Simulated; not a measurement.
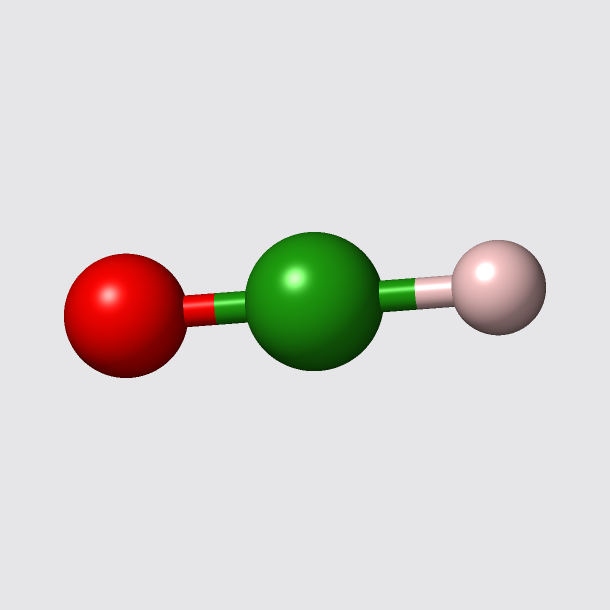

Rendered structure (ball-and-stick style). Colours: boron green, oxygen red, hydrogen pink.

The computed structure is the end point of a PBE0-D4/def2-TZVP optimisation.

Identify the structure.

Formula BHO. This geometry has C∞v symmetry. All atoms lie on one line. Coordination: 1 B linear.

Timing: the PBE0-D4/def2-TZVP relaxation behind this (3 atoms in its input) took 1.6 s of wall time on 2 threads (processor not recorded). The program was a development build.
